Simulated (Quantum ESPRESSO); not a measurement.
# CdH2 (invented, CdI2 type): band edges, effective masses and transport, part 6 of 7

Wanted: the gap, valleys, effective masses and constant-relaxation-time transport of CdH2 (invented, CdI2 type).

Quantum ESPRESSO 7.5; DFT PBE, scalar-relativistic, plane waves, SG15 norm-conserving pseudopotentials.

So far. Step 4 (Ground state): At this level the gap is 1.63 eV on the k-mesh of the self-consistent run, which can miss the band edges. Step 6 (Bands along a path): The path shows an indirect gap of 1.63 eV (valence top between K and Γ, conduction bottom at K). The least direct gap is 2.47 eV. The relaxed cell has a = 3.170, c = 5.156 Å (conventional setting).

### Step 9. Curvature at the band edges

Central differences along 13 directions give the curvature at each extremum. Two step lengths are used, which the caption names.

Contents of bands.in:

```
 &control
  verbosity = 'high'
    calculation='bands',
    prefix='x',
    outdir='./tmp',
    pseudo_dir='./pseudo',
 /
 &system
  nbnd = 20
    ibrav=0,
    nat=3,
    ntyp=2,
    ecutwfc=60.0,
    occupations='fixed',
 /
 &electrons
  diago_full_acc = .true.
  diago_thr_init = 1.0d-9
    conv_thr=1.0d-12,
    mixing_beta=0.7,
    electron_maxstep=100,
 /
ATOMIC_SPECIES
 Cd    112.4140  Cd.upf
 H       1.0080  H.upf
CELL_PARAMETERS angstrom
     3.169670941    0.000000000    0.000000000
    -1.584835470    2.745015557    0.000000000
     0.000000000    0.000000000    5.156278578
ATOMIC_POSITIONS crystal
 Cd     0.000000000   0.000000000   0.000000000
 H      0.333333333   0.666666667   0.197676118
 H      0.666666667   0.333333333   0.802323882
K_POINTS crystal
 106
   0.333333333  0.333333333  0.000000000 1
   0.353512085  0.323243957  0.000000000 1
   0.333333333  0.350808645  0.000000000 1
   0.333333333  0.333333333  0.032825889 1
   0.347601866  0.338555979  0.000000000 1
   0.347601866  0.313842156  0.000000000 1
   0.347601866  0.326199067  0.023211409 1
   0.347601866  0.326199067 -0.023211409 1
      [... 98 more points cut here ...]
```

Started as:

```
$ OMP_NUM_THREADS=1 mpirun -n 4 pw.x -nk 4 -in bands.in > bands.out
```

Output:

```text
[banner, memory and clock lines left out]
Program PWSCF v.7.5

     Atomic positions and unit cell read from directory:
     ./tmp/x.save/

     Message from routine setup:
     using ibrav=0 with symmetry is DISCOURAGED, use correct ibrav instead

     G-vector sticks info

     bravais-lattice index     =            0
     lattice parameter (alat)  =       5.9898  a.u.
     unit-cell volume          =     302.7554 (a.u.)^3
     number of atoms/cell      =            3
     number of atomic types    =            2
     number of electrons       =        22.00
     number of Kohn-Sham states=           20
     kinetic-energy cutoff     =      60.0000  Ry
     charge density cutoff     =     240.0000  Ry
     Exchange-correlation= PBE
                           (   1   4   3   4   0   0   0)

     celldm(1)=   5.989810  celldm(2)=   0.000000  celldm(3)=   0.000000
     celldm(4)=   0.000000  celldm(5)=   0.000000  celldm(6)=   0.000000

     crystal axes: (cart. coord. in units of alat)
               a(1) = (   1.000000   0.000000   0.000000 )
               a(2) = (  -0.500000   0.866025   0.000000 )
               a(3) = (   0.000000   0.000000   1.626755 )

     reciprocal axes: (cart. coord. in units 2 pi/alat)
               b(1) = (  1.000000  0.577350 -0.000000 )
               b(2) = (  0.000000  1.154701  0.000000 )
               b(3) = (  0.000000 -0.000000  0.614721 )

     PseudoPot. # 1 for Cd read from file:
     ./pseudo/Cd.upf
     Pseudo is Norm-conserving, Zval = 20.0
     Using radial grid of  602 points,  6 beta functions with:
                l(1) =   0
                l(2) =   0
                l(3) =   1
                l(4) =   1
                l(5) =   2
                l(6) =   2

     PseudoPot. # 2 for H  read from file:
     ./pseudo/H.upf
     Pseudo is Norm-conserving, Zval =  1.0
     Using radial grid of  602 points,  2 beta functions with:
                l(1) =   0
                l(2) =   0

     atomic species   valence    mass     pseudopotential
     Cd               20.00   112.41400     Cd( 1.00)
     H                 1.00     1.00800     H ( 1.00)

     12 Sym. Ops., with inversion, found

   Cartesian axes

     site n.     atom                  positions (alat units)
         1        Cd     tau(   1) = (   0.0000000   0.0000000   0.0000000  )
         2        H      tau(   2) = (  -0.0000000   0.5773503   0.3215706  )
         3        H      tau(   3) = (   0.5000000   0.2886751   1.3051845  )

   Crystallographic axes

     site n.     atom                  positions (cryst. coord.)
         1        Cd     tau(   1) = (  0.0000000  0.0000000  0.0000000  )
         2        H      tau(   2) = (  0.3333333  0.6666667  0.1976761  )
         3        H      tau(   3) = (  0.6666667  0.3333333  0.8023239  )

     number of k points=   106
                       cart. coord. in units 2pi/alat
        k(    1) = (   0.3333333   0.5773503   0.0000000), wk =   0.0188679
        k(    2) = (   0.3535121   0.5773503   0.0000000), wk =   0.0188679
        k(    3) = (   0.3333333   0.5975290   0.0000000), wk =   0.0188679
        k(    4) = (   0.3333333   0.5773503   0.0201788), wk =   0.0188679
        k(    5) = (   0.3476019   0.5916188   0.0000000), wk =   0.0188679
        k(    6) = (   0.3476019   0.5630817   0.0000000), wk =   0.0188679
        [...]

                       cryst. coord.
        k(    1) = (   0.3333333   0.3333333   0.0000000), wk =   0.0188679
        k(    2) = (   0.3535121   0.3232440   0.0000000), wk =   0.0188679
        k(    3) = (   0.3333333   0.3508086   0.0000000), wk =   0.0188679
        k(    4) = (   0.3333333   0.3333333   0.0328259), wk =   0.0188679
        k(    5) = (   0.3476019   0.3385560   0.0000000), wk =   0.0188679
        k(    6) = (   0.3476019   0.3138422   0.0000000), wk =   0.0188679
        [...]

     Dense  grid:    19027 G-vectors     FFT dimensions: (  30,  30,  50)

     Dynamical RAM for                 wfc:       0.73 MB

     Dynamical RAM for     wfc (w. buffer):       0.73 MB

     Dynamical RAM for           str. fact:       0.58 MB

     Dynamical RAM for           local pot:       0.00 MB

     Dynamical RAM for          nlocal pot:       0.80 MB

     Dynamical RAM for                qrad:       2.49 MB

     Dynamical RAM for          rho,v,vnew:       1.90 MB

     Dynamical RAM for           G-vectors:       1.23 MB

     Dynamical RAM for          h,s,v(r/c):       0.07 MB

     Dynamical RAM for          <psi|beta>:       0.01 MB

     Dynamical RAM for                 psi:       1.45 MB

     Dynamical RAM for                hpsi:       1.45 MB

     Dynamical RAM for      wfcinit/wfcrot:       1.46 MB

     The potential is recalculated from file :
     ./tmp/x.save/charge-density

     Starting wfcs are random

     Band Structure Calculation
     Davidson diagonalization with overlap

     Computing kpt #:     1  of    27 on this pool

     Computing kpt #:     2  of    27 on this pool

     Computing kpt #:     3  of    27 on this pool

     Computing kpt #:     4  of    27 on this pool

     Computing kpt #:     5  of    27 on this pool

     Computing kpt #:     6  of    27 on this pool

     Computing kpt #:     7  of    27 on this pool

     Computing kpt #:     8  of    27 on this pool

     Computing kpt #:     9  of    27 on this pool

     Computing kpt #:    10  of    27 on this pool

     Computing kpt #:    11  of    27 on this pool

     Computing kpt #:    12  of    27 on this pool

     Computing kpt #:    13  of    27 on this pool

     Computing kpt #:    14  of    27 on this pool

     Computing kpt #:    15  of    27 on this pool

     Computing kpt #:    16  of    27 on this pool

[...]
Computing kpt #:    20  of    27 on this pool

     Computing kpt #:    21  of    27 on this pool

     Computing kpt #:    22  of    27 on this pool

     Computing kpt #:    23  of    27 on this pool

     Computing kpt #:    24  of    27 on this pool

     Computing kpt #:    25  of    27 on this pool

     Computing kpt #:    26  of    27 on this pool

     Computing kpt #:    27  of    27 on this pool

     ethr =  1.00E-09,  avg # of iterations = 26.9

     End of band structure calculation

          k = 0.3333 0.5774 0.0000 (  2400 PWs)   bands (ev):

   -96.3772 -57.4329 -57.4329 -57.4120  -2.7369  -2.7369  -2.2873  -2.2873
    -2.0077   4.0577   4.0577   6.8923  12.0436  12.0436  12.5944  15.9233
    15.9233  17.3174  25.8183  25.8183

          k = 0.3535 0.5774 0.0000 (  2396 PWs)   bands (ev):

   -96.3772 -57.4336 -57.4322 -57.4120  -2.7814  -2.6916  -2.3141  -2.2612
    -2.0063   3.8409   4.2533   6.9186  11.8955  12.1011  12.7048  15.6908
    16.1314  17.3638  25.5569  25.9561

          k = 0.3333 0.5975 0.0000 (  2394 PWs)   bands (ev):

   -96.3772 -57.4336 -57.4322 -57.4120  -2.7830  -2.6901  -2.3153  -2.2598
    -2.0065   3.8497   4.2438   6.9193  11.9219  12.0672  12.7122  15.7103
    16.1054  17.3704  25.5186  25.9918

          k = 0.3333 0.5774 0.0202 (  2394 PWs)   bands (ev):

   -96.3772 -57.4329 -57.4329 -57.4120  -2.7370  -2.7370  -2.2874  -2.2874
    -2.0076   4.0587   4.0587   6.8949  12.0288  12.0288  12.5723  15.9523
    15.9523  17.3549  25.7908  25.7908

     [... levels at further points cut ...]
          k = 0.2596 0.3859-0.0233 (  2373 PWs)   bands (ev):

   -96.3775 -57.4350 -57.4252 -57.4125  -2.9862  -2.4721  -2.4156  -2.1759
    -1.9097   1.2575   5.2599   8.6947  10.6959  12.4581  14.0020  15.3997
    18.4008  19.6290  22.3384  24.9822

     XML data file, pseudopotentials, collected wavefunctions
```

Elapsed: 11 s, on 4 MPI ranks of Arm Neoverse V1, shared host; peak memory 0.09 GiB.

Numbers from this step:

* gap: 1.601 eV
* least direct gap at the extrema: 2.835 eV

Principal masses from central differences at 0.008 and 0.03 1/Å; none where several bands meet, where no mass tensor could be fitted or where the gap at the point is too small for a parabola; 0.04 and 0.08 1/Å away from Γ, extrapolated to zero step, since the plane-wave count jumps with k. Band extrema:

```
      band     point      k1      k2  k3  valleys in the zone  degeneracy  E - E_VBM (eV)  direct gap there (eV)  m1 (m_e)  m2 (m_e)  m3 (m_e)  DOS mass of one valley (m_e)  conductivity mass (m_e)  non-parabolicity (1/eV)
conduction         K  0.3333  0.3333   0                    2           1           1.601                  2.835     0.224     0.224      2.37                         0.493                    0.321                        -
   valence  Γ-K 0.71  0.2363  0.2363   0                    6           1               0                   3.29     0.353     0.651      2.18                         0.794                    0.621                        -
```

Cartesian directions of the cell. Directional masses, by row:

```
      band     point  branch from the edge  offset from the edge (eV)  m along 100 (m_e)  m along 010 (m_e)  m along 001 (m_e)  m along 110 (m_e)  m along 101 (m_e)  m along 011 (m_e)  m along 111 (m_e)
conduction         K                     1                          0              0.224              0.224               2.38              0.224               0.41               0.41              0.321
   valence  Γ-K 0.71                     1                          0              0.544                0.4               2.05              0.365              0.991               0.63              0.513
```

Band alignment, in eV, zero at the valence-band maximum:

```
                  energy (eV)
    conduction K         1.60
valence Γ-K 0.71         0.00
```

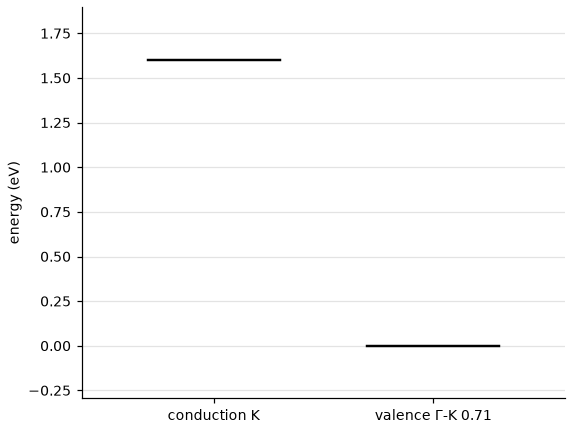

Band alignment.

The refined gap is 1.601 eV, 33 meV under the value on the ground-state mesh, which misses an extremum.

(Part 6 of 7 ends here.)

[Launcher and loader lines and one remark on files are left out of these logs.]

[Logs are printed without paths, hosts, clocks, repeated set-up lines and the standing remarks that a program may print on its own settings, such as how far it seeks lower states.]

[Hosts, paths, dates, database ids (printed as entryN), source tags and the programs' standing remarks are cut or masked in the printed files.]
